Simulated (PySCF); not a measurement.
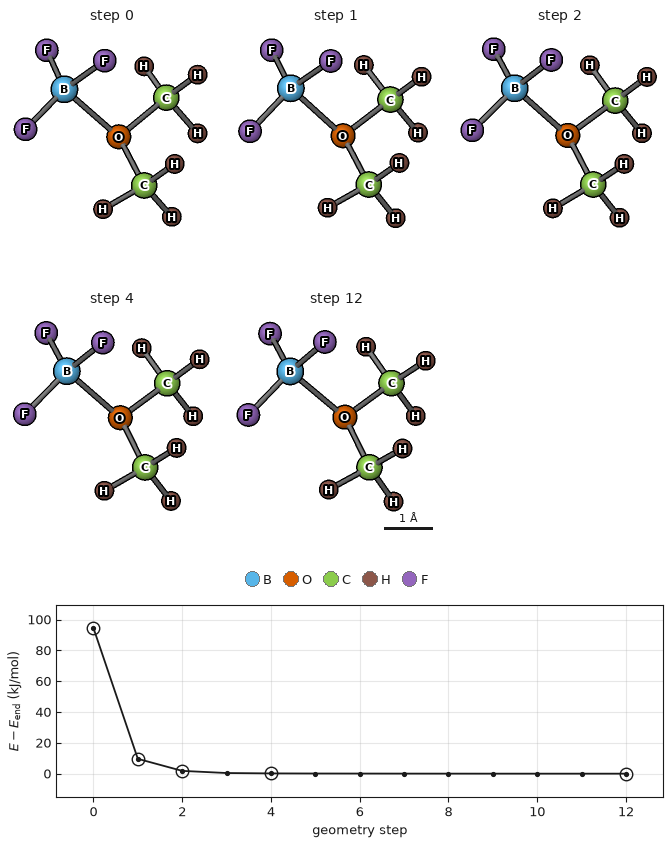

Frames of a relaxation of C2H6BF3O, marked on the history of the run. The picture is a ball-and-stick view, seen at a tilt.

The start comes from GFN2-xTB. Its atoms were then displaced at random by about 0.03 Å.

These are results of PySCF, PBE0-D3(BJ)/def2-SVP geometry optimisation, gas phase, not measurements. 

What happens along the run?

The atom that moves furthest after the best rigid fit is an F atom (0.15 Å). By element the largest moves are F 0.15 Å, H 0.13 Å, C 0.09 Å, O 0.09 Å, B 0.07 Å. Some distances before and after: C–H 0.973 → 1.095 Å, B–F 1.254 → 1.352 Å, C–O 1.502 → 1.423 Å, B–F 1.434 → 1.358 Å. Among the angles between lasting bonds that change: F–B–F 124.5° → 116.3°, F–B–F 107.3° → 115.2°, O–C–H 103.1° → 108.9°. After 12 geometry steps the energy has fallen by 94.5 kJ/mol. The run took 3.8 min on 1 thread of Intel(R) Xeon(R) Processor @ 2.50GHz (shared host). From step 0 to 1: an F atom moves most (0.11 Å), energy −84.8 kJ/mol. From step 1 to 2: an F atom moves most (0.08 Å), energy −7.82 kJ/mol. From step 2 to 4: an F atom moves most (0.03 Å), energy −1.64 kJ/mol. From step 4 to 12: an H atom moves most (0.05 Å), energy −0.18 kJ/mol.

| step | E − E(0), kJ/mol |
| --- | --- |
| 0 | 0.00 |
| 1 | -84.84 |
| 2 | -92.66 |
| 3 | -94.05 |
| 4 | -94.30 |
| 5 | -94.37 |
| 6 | -94.40 |
| 7 | -94.43 |
| 8 | -94.45 |
| 9 | -94.47 |
| 10 | -94.47 |
| 11 | -94.47 |
| 12 | -94.48 |
